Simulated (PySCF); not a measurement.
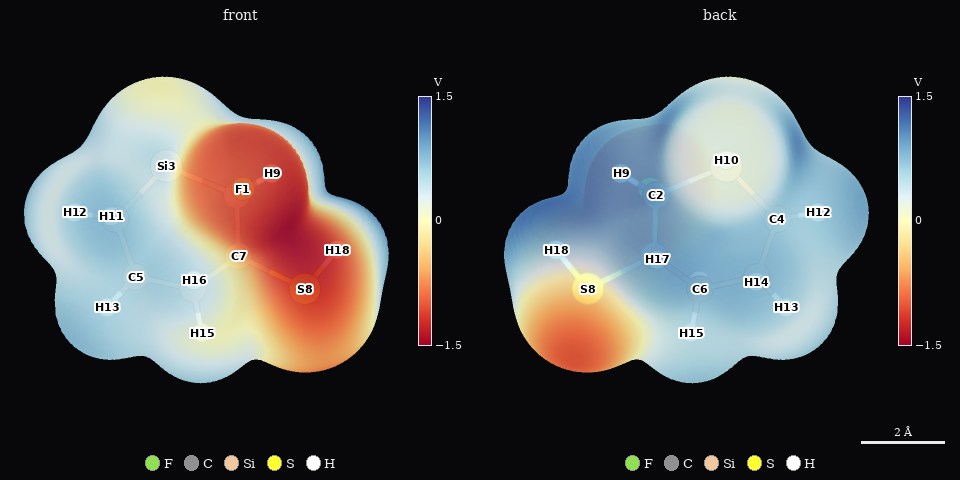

C$_{5}$H$_{10}$FSSi (doublet). The molecular electrostatic potential painted on the density surface at 0.002 e/bohr³, seen from the front and from behind; the colour scale runs from red (negative) to blue (positive).

Geometry: GFN2-xTB.

These are results of PySCF, UKS B3LYP, pcH-1 on C F H S Si, non-relativistic, mean-field spin-orbit, GIAO, not measurements.

```xyz
18

F     0.9109   -0.1805    2.1261
C     0.8007    0.7548    1.1085
Si   -1.0222    1.3752    1.0151
C    -1.9528   -0.0972    0.2565
C    -1.1677   -0.6279   -0.9462
C     0.2515   -1.0534   -0.5769
C     1.1578    0.1196   -0.2232
S     2.9032   -0.5094   -0.2538
H     1.5160    1.5481    1.3599
H    -1.0494    2.5868    0.1856
H    -2.0663   -0.9015    0.9863
H    -2.9571    0.1889   -0.0577
H    -1.6898   -1.4937   -1.3627
H    -1.1247    0.1360   -1.7278
H     0.6956   -1.5867   -1.4213
H     0.2262   -1.7406    0.2722
H     1.1024    0.8924   -0.9967
H     3.4570    0.5953    0.2444
```

Q: Where is the surface potential most negative and most positive?

A: The most negative region (about −1.4 V) lies over F1 and S8, the most positive (about +1.2 V) over H9 and H18.

Timing: the PySCF run behind this (18 atoms in its input) took 3.4 min (wall time) on one thread of Arm Neoverse N1, with a peak memory of 1.2 GiB. The host was shared with other jobs.
